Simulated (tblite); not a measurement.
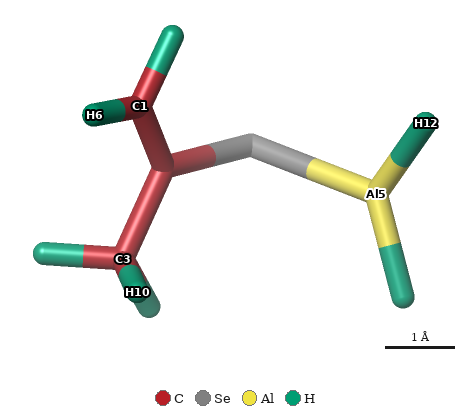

The starting structure (stick view, seen at an oblique angle; atoms are numbered from 1 in the order of the input). Sticks mark near contacts. Bond lengths as drawn: Al–H 1.56 to 1.61 Å, Al–Se 2.36 Å, C–C 1.31 to 1.47 Å, C–H 1.06 to 1.15 Å and C–Se 1.88 Å.

Run report: C3H7AlSe, molecular dynamics (part 1 of 2)

System: C3H7AlSe, SMILES C=C(C)[Se][AlH2].
Method: IPEA1-xTB, R-SCC (tblite 0.8.0).

The geometry: force field.

The input (calc.py)
```python
import json
import numpy as np
from ase.io import read
from tblite.ase import TBLite
from ase.units import Debye
from ase import units
from ase.md.velocitydistribution import MaxwellBoltzmannDistribution, Stationary, ZeroRotation
from ase.md.verlet import VelocityVerlet

system = read("molecule.xyz")
start = system.get_positions()

system.calc = TBLite(method="IPEA1-xTB", verbosity=0)
MaxwellBoltzmannDistribution(system, temperature_K=600, rng=np.random.default_rng(592))
Stationary(system)
ZeroRotation(system)
dyn = VelocityVerlet(system, timestep=1.0 * units.fs, trajectory="md.traj", logfile="-", loginterval=3)
dyn.run(60)
print(f"Potential energy: {system.get_potential_energy():.6f} eV")
print(f"Dipole: {np.linalg.norm(system.get_dipole_moment()) / Debye:.4f} D")
for a, q in zip(system, system.get_charges()):
    print(f"{a.symbol}{a.index + 1} {q:+.4f}")
print("Final positions (angstrom):")
for a in system:
    print(f"{a.symbol:<2} {a.x:12.6f} {a.y:12.6f} {a.z:12.6f}")
json.dump(dict(energy=system.get_potential_energy(), forces=system.get_forces().tolist(), dipole=system.get_dipole_moment().tolist(), charges=system.get_charges().tolist(),
               symbols=system.get_chemical_symbols(), start=start.tolist(), final=system.positions.tolist()), open("results.json", "w"))
```

File molecule.xyz
```
12

C     -0.550700     0.650800     1.461500
C     -0.421500    -0.297600     0.569900
C      0.686900    -1.257000     0.717300
Se    -1.565200    -0.484800    -0.908600
Al    -0.258900     0.877100    -2.330300
H      0.075400     0.839700     2.289500
H     -1.398300     1.392000     1.336800
H      0.744300    -1.993100    -0.092000
H      0.637200    -1.770200     1.746000
H      1.687500    -0.710100     0.717000
H      0.899600     0.223800    -3.153300
H     -0.459300     2.474100    -2.319600
```

Command:
```bash
python calc.py
```

Log
```
Time[ps]      Etot[eV]     Epot[eV]     Ekin[eV]    T[K]
0.0000        -434.0146    -434.6277       0.6130   395.2
0.0030        -434.0152    -434.6601       0.6449   415.8
0.0060        -434.0255    -434.7151       0.6896   444.6
0.0090        -434.0120    -434.5277       0.5157   332.5
0.0120        -434.0182    -434.6668       0.6486   418.2
0.0150        -434.0216    -434.6601       0.6385   411.7
0.0180        -434.0131    -434.5670       0.5539   357.1
0.0210        -434.0187    -434.7124       0.6937   447.2
0.0240        -434.0213    -434.6063       0.5850   377.1
0.0270        -434.0135    -434.4709       0.4574   294.9
0.0300        -434.0167    -434.6315       0.6148   396.4
0.0330        -434.0229    -434.7197       0.6968   449.2
0.0360        -434.0153    -434.6697       0.6544   421.9
0.0390        -434.0181    -434.7167       0.6986   450.4
0.0420        -434.0230    -434.7604       0.7374   475.4
0.0450        -434.0154    -434.7221       0.7066   455.6
0.0480        -434.0170    -434.7103       0.6933   446.9
0.0510        -434.0247    -434.8187       0.7940   511.9
0.0540        -434.0154    -434.7369       0.7216   465.2
0.0570        -434.0168    -434.6584       0.6415   413.6
0.0600        -434.0259    -434.8155       0.7896   509.1
Potential energy: -434.815517 eV
Dipole: 2.4656 D
C1 -0.0687
C2 +0.0193
C3 -0.0587
Se4 -0.1073
Al5 +0.2340
H6 +0.0372
H7 +0.0341
H8 +0.0349
H9 +0.0420
H10 +0.0339
H11 -0.1000
H12 -0.1007
Final positions (angstrom):
C     -0.369086     0.839229     1.214386
C     -0.388275    -0.300112     0.521009
C      0.609560    -1.277219     0.889974
Se    -1.571058    -0.556346    -0.956270
Al    -0.291464     0.999954    -2.162848
H      0.188397     1.002034     2.159318
H     -1.198419     1.511524     1.121889
H      0.719021    -2.066802     0.145575
H      0.389755    -1.629170     1.853212
H      1.603276    -0.813180     0.998150
H     -0.408304     0.954798    -3.668379
H      0.584899     1.839342    -1.363374
```

Trajectory as extended XYZ (Å, eV, eV/Å), 21 frames, from step=0 to step=60
```
12
Properties=species:S:1:pos:R:3:forces:R:3 step=0 time_fs=0.0 energy=-434.62767 temperature=395.2
C    -0.5507    0.6508    1.4615   -2.9986   2.5443  -0.9947
C    -0.4215   -0.2976    0.5699    1.3075  -0.3319   0.6409
C     0.6869   -1.2570    0.7173    2.1503  -0.7632   1.5236
Se   -1.5652   -0.4848   -0.9086   -0.3683   0.5080  -1.7918
Al   -0.2589    0.8771   -2.3303   -0.0923   0.1877   0.4031
H     0.0754    0.8397    2.2895    0.7409  -0.1279   1.0273
H    -1.3983    1.3920    1.3368    1.3092  -1.0303   0.4433
H     0.7443   -1.9931   -0.0920   -0.2056  -0.0021   0.4121
H     0.6372   -1.7702    1.7460    0.0402   0.6261  -2.0401
H     1.6875   -0.7101    0.7170   -1.3545  -0.6826  -0.0395
H     0.8996    0.2238   -3.1533   -0.6749   0.3948   0.4245
H    -0.4593    2.4741   -2.3196    0.1463  -1.3228  -0.0087
12
Properties=species:S:1:pos:R:3:forces:R:3 step=3 time_fs=3.0 energy=-434.66012 temperature=415.8
C    -0.5768    0.6728    1.4538    2.8355  -0.8390   0.7598
C    -0.4287   -0.2858    0.5550    1.8198   0.1478   1.8210
C     0.6888   -1.2629    0.7185    0.3287   0.5388  -0.9626
Se   -1.5591   -0.4855   -0.9083   -0.7574   0.2741  -2.0608
Al   -0.2597    0.8708   -2.3183   -0.3418   0.3041   0.4057
H     0.1756    0.8442    2.2744   -1.2775  -0.5074  -0.9775
H    -1.2964    1.3994    1.3401   -2.0867   1.9624   0.0395
H     0.6606   -2.0075   -0.0514    0.0944  -0.5163  -1.0058
H     0.5878   -1.8256    1.6133    0.0374  -0.3698   1.5340
H     1.6760   -0.7665    0.6800   -0.4286  -0.1486   0.1652
H     0.8509    0.2645   -3.2159   -0.5728   0.3569   0.4425
H    -0.5550    2.4417   -2.2063    0.3490  -1.2028  -0.1610
12
Properties=species:S:1:pos:R:3:forces:R:3 step=6 time_fs=6.0 energy=-434.71510 temperature=444.6
C    -0.5887    0.6931    1.4493    0.3442   0.8295  -0.8198
C    -0.4233   -0.2730    0.5526    1.3310   0.4789   1.8180
C     0.6918   -1.2680    0.7139   -2.7393  -2.2260  -1.4458
Se   -1.5537   -0.4860   -0.9102   -0.9192  -0.0414  -1.9826
Al   -0.2617    0.8653   -2.3049   -0.8335  -0.2095   0.7351
H     0.1864    0.8120    2.1998   -0.4301   0.0543   0.4530
H    -1.3158    1.5178    1.3538    0.3941  -0.9101   0.2127
H     0.5857   -2.0494   -0.0764    0.4325   0.8781   0.0597
H     0.5429   -1.8998    1.5798    0.2846   0.3989   1.0120
H     1.6433   -0.8299    0.6551    1.7699   0.7868   0.1675
H     0.7567    0.3332   -3.2440    0.1150  -0.0716  -0.0703
H    -0.6225    2.3127   -2.1057    0.2508   0.0320  -0.1395
12
Properties=species:S:1:pos:R:3:forces:R:3 step=9 time_fs=9.0 energy=-434.52772 temperature=332.5
C    -0.5969    0.7178    1.4394   -0.6309   1.2223  -1.2572
C    -0.4084   -0.2571    0.5628    0.6803   0.2388   0.8856
C     0.6793   -1.2862    0.7000   -0.2571  -1.4166   0.6868
Se   -1.5494   -0.4864   -0.9143   -0.8435  -0.3536  -1.5446
Al   -0.2663    0.8590   -2.2892   -0.9262  -1.2347   0.8531
H     0.1658    0.7834    2.1667    0.5453   0.4509   1.6379
H    -1.3236    1.5814    1.3816    0.9872  -1.8097   0.0014
H     0.5462   -2.0293   -0.1048    0.4924   0.5015   0.0960
H     0.5228   -1.9400    1.6286    0.6261   1.6121  -1.1634
H     1.7141   -0.8469    0.6468   -1.2773  -0.5587   0.3191
H     0.6724    0.3961   -3.2791    0.6953  -0.4201  -0.6321
H    -0.6707    2.1919   -2.0152   -0.0917   1.7678   0.1174
12
Properties=species:S:1:pos:R:3:forces:R:3 step=12 time_fs=12.0 energy=-434.66680 temperature=418.2
C    -0.6054    0.7488    1.4227    4.4109  -2.1301   1.6320
C    -0.3883   -0.2395    0.5794    0.2438  -0.2176  -0.1333
C     0.6637   -1.3132    0.6898    0.5223   1.8130   0.2497
Se   -1.5459   -0.4873   -0.9201   -0.6792  -0.4810  -0.9754
Al   -0.2738    0.8493   -2.2709   -0.6663  -0.3753   0.3507
H     0.1672    0.7895    2.2459   -1.3316   0.2664  -0.6099
H    -1.2749    1.5241    1.4087   -2.1351   1.8021  -0.3261
H     0.5455   -1.9751   -0.1345    0.1010  -0.8766  -0.7847
H     0.5497   -1.8634    1.6048   -0.0423  -0.4085   0.7313
H     1.7025   -0.8982    0.6628   -0.9054  -0.1653   0.0491
H     0.6392    0.4279   -3.3598    0.1583  -0.1016  -0.0462
H    -0.7206    2.2022   -1.9186    0.3238   0.8745  -0.1371
12
Properties=species:S:1:pos:R:3:forces:R:3 step=15 time_fs=15.0 energy=-434.66012 temperature=411.7
C    -0.5886    0.7698    1.4161    0.8130   0.7833   1.6236
C    -0.3667   -0.2237    0.5949   -0.2710  -0.7806  -1.2169
C     0.6497   -1.3302    0.6804   -1.3256   0.6444  -0.6791
Se   -1.5433   -0.4887   -0.9269   -0.5495  -0.4816  -0.4361
Al   -0.2834    0.8384   -2.2514   -0.4474   0.8885  -0.1325
H     0.0747    0.8199    2.2926   -0.4014   0.2420  -0.1412
H    -1.3547    1.5583    1.4092    0.4288  -0.8893  -0.4692
H     0.5559   -1.9772   -0.2072   -0.0496  -0.0747   1.0015
H     0.5743   -1.8132    1.6324   -0.5000  -1.0921   0.5657
H     1.6354   -0.9556    0.6824    1.8948   1.0609  -0.2625
H     0.6203    0.4504   -3.4442   -0.3886   0.2016   0.6785
H    -0.7428    2.2867   -1.8345    0.7966  -0.5024  -0.5318
12
Properties=species:S:1:pos:R:3:forces:R:3 step=18 time_fs=18.0 energy=-434.56697 temperature=357.1
C    -0.5646    0.7938    1.4196   -1.8187   1.0017  -0.2227
C    -0.3468   -0.2130    0.6024   -0.5742  -0.5955  -1.1479
C     0.6301   -1.3411    0.6685    1.5293   0.6727   2.0935
Se   -1.5412   -0.4906   -0.9342   -0.4831  -0.5044   0.0630
Al   -0.2945    0.8302   -2.2324   -0.2416   1.5023  -0.3496
H    -0.0473    0.8714    2.3380    0.9139   0.1745   1.1368
H    -1.4177    1.5423    1.3706    1.5041  -1.4780  -0.4554
H     0.5619   -1.9931   -0.2094   -0.1945  -0.0962   0.9007
H     0.5607   -1.8444    1.6923   -0.2451   0.2049  -1.9959
H     1.6799   -0.9439    0.6823   -0.7932  -0.1389  -0.2053
H     0.5715    0.4881   -3.4744   -0.3971   0.1641   0.7537
H    -0.6996    2.3344   -1.7938    0.8002  -0.9072  -0.5709
12
Properties=species:S:1:pos:R:3:forces:R:3 step=21 time_fs=21.0 energy=-434.71244 temperature=447.2
C    -0.5497    0.8229    1.4241    1.7940  -2.3996   1.1376
C    -0.3309   -0.2063    0.6020   -0.6149   0.1451  -0.1870
C     0.6198   -1.3464    0.6698    2.1994   2.0513   1.3208
Se   -1.5396   -0.4930   -0.9415   -0.5125  -0.5394   0.5265
Al   -0.3063    0.8267   -2.2143   -0.1722   1.5588  -0.1739
H    -0.1096    0.9343    2.4459    0.0084  -0.2648  -1.4358
H    -1.3830    1.4260    1.2922   -1.6709   1.5791  -0.5151
H     0.5511   -2.0231   -0.1468   -0.3082  -0.6566  -0.7261
H     0.5246   -1.8706    1.6139   -0.1784  -0.3515   0.2830
H     1.6781   -0.9359    0.6651   -1.1140  -0.4909  -0.0310
H     0.4916    0.5380   -3.4446    0.0722  -0.1655   0.0690
H    -0.5893    2.3092   -1.8001    0.4972  -0.4659  -0.2680
12
Properties=species:S:1:pos:R:3:forces:R:3 step=24 time_fs=24.0 energy=-434.60631 temperature=377.1
C    -0.5272    0.8382    1.4345   -1.3698  -1.4228  -1.1834
C    -0.3196   -0.1988    0.6000   -0.7205   0.4273   0.3422
C     0.6231   -1.3394    0.6792   -0.9294  -0.5338  -0.8292
Se   -1.5387   -0.4961   -0.9482   -0.5982  -0.6002   0.8917
Al   -0.3188    0.8280   -2.1968   -0.1044   0.8706   0.0009
H    -0.1618    0.9783    2.4548    0.3193  -0.1693  -0.7941
H    -1.4374    1.4031    1.1777    0.8465   0.2680   0.4855
H     0.5164   -2.0911   -0.1250   -0.0713   0.8537   0.0795
H     0.4722   -1.9268    1.5562   -0.0543  -0.3112   1.4468
H     1.6067   -0.9603    0.6451    1.9580   0.4211   0.1262
H     0.4187    0.5729   -3.4114    0.5887  -0.5703  -0.8766
H    -0.4368    2.2496   -1.8275    0.1355   0.7667   0.3105
12
Properties=species:S:1:pos:R:3:forces:R:3 step=27 time_fs=27.0 energy=-434.47091 temperature=294.9
C    -0.5130    0.8422    1.4357   -3.3083  -0.7557  -3.7927
C    -0.3132   -0.1887    0.6002   -0.3770  -0.0845   0.3211
C     0.6227   -1.3350    0.6852   -0.0246  -1.7014   1.0898
Se   -1.5384   -0.4998   -0.9539   -0.6446  -0.6110   1.1423
Al   -0.3314    0.8323   -2.1796    0.5254   0.6967  -0.8035
H    -0.1817    1.0106    2.4118    1.0179   0.1545   1.2692
H    -1.4403    1.4163    1.1010    1.8391  -0.2487   1.1431
H     0.4758   -2.0969   -0.1044    0.1879   0.9667   0.0106
H     0.4208   -1.9939    1.5975    0.6795   1.6064  -0.8295
H     1.6575   -0.9651    0.6370   -0.1549  -0.4365   0.3700
H     0.3897    0.5620   -3.4432    0.2026  -0.5169  -0.4269
H    -0.2702    2.2491   -1.8307    0.0570   0.9302   0.5066
12
Properties=species:S:1:pos:R:3:forces:R:3 step=30 time_fs=30.0 energy=-434.63148 temperature=396.4
C    -0.5188    0.8403    1.4147    0.9651  -1.2109   0.8426
C    -0.3094   -0.1795    0.6023    0.1862  -1.1349  -0.3240
C     0.6219   -1.3408    0.6981    1.3395   0.9203   0.9816
Se   -1.5388   -0.5042   -0.9584   -0.6550  -0.4772   1.3057
Al   -0.3423    0.8391   -2.1649    1.3680   1.6086  -1.5172
H    -0.1288    1.0471    2.4341    0.0755  -0.4974  -1.3620
H    -1.3182    1.4277    1.1084   -1.7105   1.9492  -0.1290
H     0.4483   -2.0324   -0.0927    0.1067  -0.4962  -1.0992
H     0.4206   -1.9441    1.5915    0.3673   0.4841   0.3299
H     1.7071   -0.9998    0.6582   -1.5404  -0.5846   0.2962
H     0.3773    0.5088   -3.5089   -0.3684  -0.1297   0.5193
H    -0.0999    2.3175   -1.7941   -0.1342  -0.4315   0.1562
```

Cost: the tblite run behind this (12 atoms in its input) needed 3.3 s on one thread of Intel Xeon at 2.7 GHz. The host was shared with other jobs.
